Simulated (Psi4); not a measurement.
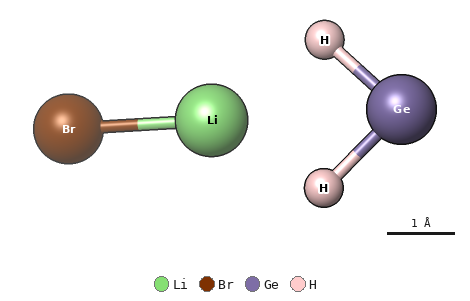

*The structure (ball-and-stick view, seen at a tilt). Sticks mark near contacts.*

Bond lengths as drawn: Br–Li 2.22 Å and Ge–H 1.65 Å.

# Run report: GeLiH$_{2}$Br, interaction calculation (part 1 of 3)

- system: GeLiH$_{2}$Br
- method: MP2/cc-pVTZ, RHF (Psi4 1.11)

The geometry comes from this level: GFN2-xTB.

**What the program printed**
```
Psi4 1.11 release

  //>>>>>>>>>>>>>>>>>>>>>>>>>>>>>>>>>>>//
  //   ManyBody Setup: N-Body Levels 2 //
  //<<<<<<<<<<<<<<<<<<<<<<<<<<<<<<<<<<<//

    Model chemistry "(auto)" (§A):          5
        Number of 1-body computations:      4 (nocp: 2, cp: 2, vmfc_compute: 4)
        Number of 2-body computations:      1 (nocp: 1, cp: 1, vmfc_compute: 1)

    -----------------------------------------------------------------------
                               Psi4 1.11 release

    h
    h
    h

    -----------------------------------------------------------------------

    Memory:     1.5 GiB
    Threads:    1
                ecpint, einsums, f̶o̶r̶t̶e̶, gauxc, gcp, g̶d̶m̶a̶, geometric, g̶p̶u̶_̶d̶f̶c̶c̶,
                i̶n̶t̶e̶g̶r̶a̶t̶o̶r̶x̶x̶, i̶p̶i̶, libefp, m̶d̶i̶, m̶p̶2̶d̶, m̶r̶c̶c̶, ooo,
                o̶p̶e̶n̶f̶e̶r̶m̶i̶o̶n̶p̶s̶i̶4̶, pcmsolver, p̶s̶i̶4̶f̶o̶c̶k̶c̶i̶, p̶s̶i̶x̶a̶s̶,
                p̶y̶e̶i̶n̶s̶u̶m̶s̶, r̶e̶s̶p̶, s̶i̶m̶i̶n̶t̶, s̶n̶s̶m̶p̶2̶,
                v̶2̶r̶d̶m̶_̶c̶a̶s̶s̶c̶f̶

    SCF Algorithm Type (re)set to DF.

   => Loading Basis Set <=

    Name: CC-PVTZ
    Role: ORBITAL
    Keyword: BASIS

         ---------------------------------------------------------
                                   SCF
                              RHF Reference
                        1 Threads,   1525 MiB Core
         ---------------------------------------------------------

  ==> Geometry <==

    Molecular point group: c1
    Full point group: C1

    Geometry (in Bohr), charge = 0, multiplicity = 1:

       Center              X                  Y                   Z               Mass
    ------------   -----------------  -----------------  -----------------  -----------------
         LI          -0.479518004335    -0.922129657440    -1.212353795787     7.016003436600
         BR          -1.728400206127    -3.354339461733    -4.388303111277    78.918337600000

  Running in c1 symmetry.

  Rotational constants: A = 416090.87933  B =      0.02262  C =      0.02262 [cm^-1]
  Rotational constants: A = 12474090746.57655  B =    678.12928  C =    678.12924 [MHz]
  Nuclear repulsion =   25.055452277568680

  Charge       = 0
  Multiplicity = 1
  Electrons    = 38
  Nalpha       = 19
  Nbeta        = 19

  ==> Algorithm <==

  SCF Algorithm Type is DF.
  DIIS enabled.
  MOM disabled.
  Fractional occupation disabled.
  Guess Type is SAD.
  Energy threshold   = 1.00e-08
  Density threshold  = 1.00e-08
  Integral threshold = 1.00e-12

  ==> Primary Basis <==

  Basis Set: CC-PVTZ
    Blend: CC-PVTZ
    Number of shells: 25
    Number of basis functions: 73
    Number of Cartesian functions: 84
    Spherical Harmonics?: true
    Max angular momentum: 3

   => Loading Basis Set <=

    Name: DEF2-UNIVERSAL-JKFIT
    Role: JKFIT
    Keyword: DF_BASIS_SCF

  ==> Integral Setup <==

  DFHelper Memory: AOs need 0.015 GiB; user supplied 1.118 GiB.
  SCF_SUBTYPE=INCORE selected. In-core MEM_DF algorithm will be used.
  Using in-core AOs.

  ==> MemDFJK: Density-Fitted J/K Matrices <==

    J tasked:                   Yes
    K tasked:                   Yes
    wK tasked:                   No
    Memory [MiB]:              1144
    Algorithm:                 Core
    Schwarz Cutoff:           1E-12
    Mask sparsity (%):       0.0000
    Fitting Condition:        1E-10

   => Auxiliary Basis Set <=

  Basis Set: DEF2-UNIVERSAL-JKFIT
    Blend: DEF2-UNIVERSAL-JKFIT
    Number of shells: 77
    Number of basis functions: 317
    Number of Cartesian functions: 431
    Spherical Harmonics?: true
    Max angular momentum: 5

  Minimum eigenvalue in the overlap matrix is 1.0976322559E-03.
  Reciprocal condition number of the overlap matrix is 2.6095374733E-04.
    Using symmetric orthogonalization.

  ==> Pre-Iterations <==

  SCF Guess: Superposition of Atomic Densities via on-the-fly atomic UHF (no occupation information).

   -------------------------
    Irrep   Nso     Nmo
   -------------------------
     A         73      73
   -------------------------
    Total      73      73
   -------------------------

  ==> Iterations <==

                           Total Energy        Delta E     RMS |[F,P]|

   @DF-RHF iter SAD: -2577.85810076232110   -2.57786e+03   0.00000e+00
   @DF-RHF iter   1: -2579.74738649326218   -1.88929e+00   1.40515e-02 DIIS/ADIIS
   @DF-RHF iter   2: -2579.94330611946680   -1.95920e-01   7.42690e-03 DIIS/ADIIS
   @DF-RHF iter   3: -2579.99891168345130   -5.56056e-02   2.17877e-04 DIIS/ADIIS
   @DF-RHF iter   4: -2579.99898983771664   -7.81543e-05   3.46178e-05 DIIS
   @DF-RHF iter   5: -2579.99899473817868   -4.90046e-06   1.01087e-05 DIIS
   @DF-RHF iter   6: -2579.99899534344740   -6.05269e-07   2.52074e-06 DIIS
   @DF-RHF iter   7: -2579.99899542524918   -8.18018e-08   4.32980e-07 DIIS
   @DF-RHF iter   8: -2579.99899542790445   -2.65527e-09   7.51087e-08 DIIS
   @DF-RHF iter   9: -2579.99899542797948   -7.50333e-11   1.39631e-08 DIIS
   @DF-RHF iter  10: -2579.99899542798175   -2.27374e-12   1.95690e-09 DIIS
  Energy and wave function converged.

  ==> Post-Iterations <==

    Orbital Energies [Eh]
    ---------------------

    Doubly Occupied:

       1A   -489.928903     2A    -65.069669     3A    -58.424098
       4A    -58.424076     5A    -58.424076     6A     -9.742903
       7A     -7.350818     8A     -7.350097     9A     -7.350097
      10A     -3.092508    11A     -3.092136    12A     -3.092136
      13A     -3.091429    14A     -3.091429    15A     -2.495214
      16A     -0.906168    17A     -0.378422    18A     -0.349983
      19A     -0.349983

    Virtual:

      20A     -0.013210    21A      0.035710    22A      0.035710
      23A      0.055801    24A      0.116749    25A      0.116749
      26A      0.118770    27A      0.191530    28A      0.195115
      29A      0.195115    30A      0.236740    31A      0.236740
      32A      0.272076    33A      0.389613    34A      0.430970
      35A      0.430970    36A      0.460232    37A      0.460232
      38A      0.472490    39A      0.472490    40A      0.477813
      41A      0.512493    42A      0.512493    43A      0.586987
      44A      0.586987    45A      0.602638    46A      0.662614
      47A      0.662614    48A      0.677756    49A      0.677756
      50A      0.695562    51A      0.738506    52A      0.738506
      53A      0.930535    54A      0.974775    55A      0.974775
      56A      1.159588    57A      1.851310    58A      1.851310
      59A      1.878997    60A      1.878997    61A      1.893404
      62A      1.908431    63A      1.908431    64A      2.183303
      65A      2.183303    66A      2.192066    67A      2.192066
      68A      2.247248    69A      2.390323    70A      2.390323
      71A      2.421417    72A      2.999764    73A      3.930841

    Final Occupation by Irrep:
              A
    DOCC [    19 ]
    NA   [    19 ]
    NB   [    19 ]

  @DF-RHF Final Energy: -2579.99899542798175

   => Energetics <=

    Nuclear Repulsion Energy =             25.0554522775686799
    One-Electron Energy =               -3646.1006018942580340
    Two-Electron Energy =                1041.0461541887075327
    Total Energy =                      -2579.9989954279817539

Computation Completed

Properties will be evaluated at   0.000000,   0.000000,   0.000000 [a0]

Properties computed using the SCF density matrix

 Multipole Moments:

 ------------------------------------------------------------------------------------
     Multipole            Electronic (a.u.)      Nuclear  (a.u.)        Total (a.u.)
 ------------------------------------------------------------------------------------

 L = 1.  Multiply by 2.5417464519 to convert [e a0] to [Debye]
 Dipole X            :         62.8226157          -61.9325612            0.8900545
 Dipole Y            :        121.9016595         -120.1682701            1.7333894
 Dipole Z            :        159.4911086         -157.2276703            2.2634383
 Magnitude           :                                                    2.9866350

 ------------------------------------------------------------------------------------

	total time  =          5 seconds =       0.08 minutes

  //>>>>>>>>>>>>>>>>>>>>>>>>>>>>>>>>>>>//
  //               DFMP2               //
  //<<<<<<<<<<<<<<<<<<<<<<<<<<<<<<<<<<<//

   => Loading Basis Set <=

    Name: (CC-PVTZ AUX)
    Role: RIFIT
    Keyword: DF_BASIS_MP2

	 --------------------------------------------------------
	                          DF-MP2
	      2nd-Order Density-Fitted Moller-Plesset Theory
	              RMP2 Wavefunction,   1 Threads

	 --------------------------------------------------------

   => Auxiliary Basis Set <=

  Basis Set: (CC-PVTZ AUX)
    Blend: CC-PVTZ-RI
    Number of shells: 61
    Number of basis functions: 247
    Number of Cartesian functions: 327
    Spherical Harmonics?: true
    Max angular momentum: 5

	 --------------------------------------------------------
	                 NBF =    73, NAUX =   247
	 --------------------------------------------------------
	   CLASS    FOCC     OCC    AOCC    AVIR     VIR    FVIR
	   PAIRS      10      19       9      54      54       0
	 --------------------------------------------------------

	-----------------------------------------------------------
	 ==================> DF-MP2 Energies <====================
	-----------------------------------------------------------
	 Reference Energy          =   -2579.9989954279817539 [Eh]
	 Singles Energy            =      -0.0000000000000000 [Eh]
	 Same-Spin Energy          =      -0.0614719587017857 [Eh]
	 Opposite-Spin Energy      =      -0.1667990059811502 [Eh]
	 Correlation Energy        =      -0.2282709646829360 [Eh]
	 Total Energy              =   -2580.2272663926646601 [Eh]
	-----------------------------------------------------------
	 ================> DF-SCS-MP2 Energies <==================
	-----------------------------------------------------------
	 SCS Same-Spin Scale       =       0.3333333333333333 [-]
	 SCS Opposite-Spin Scale   =       1.2000000000000000 [-]
	 SCS Same-Spin Energy      =      -0.0204906529005952 [Eh]
	 SCS Opposite-Spin Energy  =      -0.2001588071773802 [Eh]
	 SCS Correlation Energy    =      -0.2206494600779755 [Eh]
	 SCS Total Energy          =   -2580.2196448880595199 [Eh]
	-----------------------------------------------------------

	total time  =          1 seconds =       0.02 minutes

    Psi4 run time: 0:00:05.65

    -----------------------------------------------------------------------
                               Psi4 1.11 release

    h
    h
    h

    -----------------------------------------------------------------------

    Memory:     1.5 GiB
    Threads:    1
                ecpint, einsums, f̶o̶r̶t̶e̶, gauxc, gcp, g̶d̶m̶a̶, geometric, g̶p̶u̶_̶d̶f̶c̶c̶,
                i̶n̶t̶e̶g̶r̶a̶t̶o̶r̶x̶x̶, i̶p̶i̶, libefp, m̶d̶i̶, m̶p̶2̶d̶, m̶r̶c̶c̶, ooo,
                o̶p̶e̶n̶f̶e̶r̶m̶i̶o̶n̶p̶s̶i̶4̶, pcmsolver, p̶s̶i̶4̶f̶o̶c̶k̶c̶i̶, p̶s̶i̶x̶a̶s̶,
                p̶y̶e̶i̶n̶s̶u̶m̶s̶, r̶e̶s̶p̶, s̶i̶m̶i̶n̶t̶, s̶n̶s̶m̶p̶2̶,
                v̶2̶r̶d̶m̶_̶c̶a̶s̶s̶c̶f̶

    SCF Algorithm Type (re)set to DF.

  ==> Geometry <==

    Molecular point group: c1
    Full point group: C1

    Geometry (in Bohr), charge = 0, multiplicity = 1:

       Center              X                  Y                   Z               Mass
    ------------   -----------------  -----------------  -----------------  -----------------
         GE           1.184159081996     2.286738687155     3.029684513379    73.921177761000
         H            2.240515986127    -0.239617272708     1.532832449404     1.007825032230
         H           -1.216756857660     2.229347704725     1.038139944282     1.007825032230

  Running in c1 symmetry.

  Rotational constants: A =      6.53002  B =      0.05125  C =      0.05085 [cm^-1]
  Rotational constants: A = 195764.94680  B =   1536.50314  C =   1524.53937 [MHz]
  Nuclear repulsion =   20.744481998120381

  Charge       = 0
  Multiplicity = 1
  Electrons    = 34
  Nalpha       = 17
  Nbeta        = 17

  ==> Primary Basis <==

  Basis Set: CC-PVTZ
    Blend: CC-PVTZ
    Number of shells: 27
    Number of basis functions: 71
    Number of Cartesian functions: 79
    Spherical Harmonics?: true
    Max angular momentum: 3

  ==> Integral Setup <==

  DFHelper Memory: AOs need 0.013 GiB; user supplied 1.118 GiB.
  SCF_SUBTYPE=INCORE selected. In-core MEM_DF algorithm will be used.
  Using in-core AOs.

   => Auxiliary Basis Set <=
```

Timing: the Psi4 run behind this (5 atoms in its input) took 57 s of wall time on one thread of Intel Xeon Platinum 8259CL (Skylake/Cascade Lake). The host was shared with other jobs.
